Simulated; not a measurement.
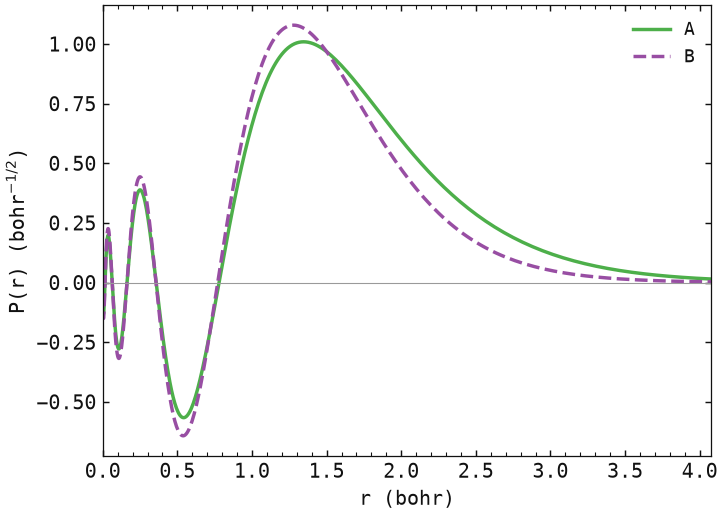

Two charge states of uranium were computed: U¹⁰⁺ in [Xe] 4f14 5d10 6s2 6p2 (high spin); U⁴⁺ in [Rn] 5f2 (high spin). Level of theory: scalar-relativistic Kohn-Sham, r2SCAN, spin-polarised, spherical densities, finite nucleus. Computed with the in-house radial solver.

The plot shows P(r) = r R(r) of the 6s down orbital in both runs (large components where relativistic).

Which curve belongs to which run?

A is U⁴⁺ in [Rn] 5f2 (high spin) (⟨r⟩ = 1.46 bohr, eigenvalue −84.4 eV); B is U¹⁰⁺ in [Xe] 4f14 5d10 6s2 6p2 (high spin) (⟨r⟩ = 1.33 bohr, eigenvalue −172.4 eV). Fewer electrons screen less, so the orbital shrinks.

Cost: of two timed runs behind this, the shorter took 0.27 s of wall time and the longer 0.29 s, on one thread (processor not recorded).
